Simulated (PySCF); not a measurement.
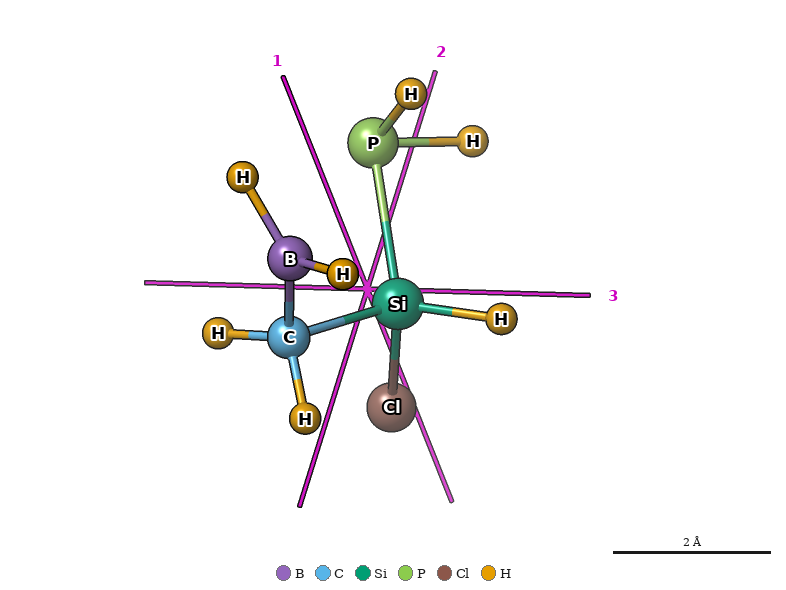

The three principal axes of inertia are drawn and numbered. Atoms fade into the background with distance from the viewer. The computed structure is the end point of a PBE0-D3(BJ)/def2-SVP optimisation. No frequency run is at hand to confirm it as a minimum. Masses are those of the most abundant isotopes; constants are for the rigid equilibrium geometry.

Which line is the a axis (least moment of inertia), which b and which c?

a is line 1, b is line 2, c is line 3; the moments are 200, 274, 438 u Å².

Classify the rotor and give the rotational constants (cm⁻¹).

An asymmetric top (C1): A = 0.0841, B = 0.0615, C = 0.0385 cm⁻¹. Ray's parameter κ is 0.01, midway between the limits.

Time and hardware: the PBE0-D3(BJ)/def2-SVP geometry optimisation behind this (12 atoms in its input) needed 58 s on one thread of Arm Neoverse V1, with a peak memory of 0.52 GiB. The host was shared with other jobs.
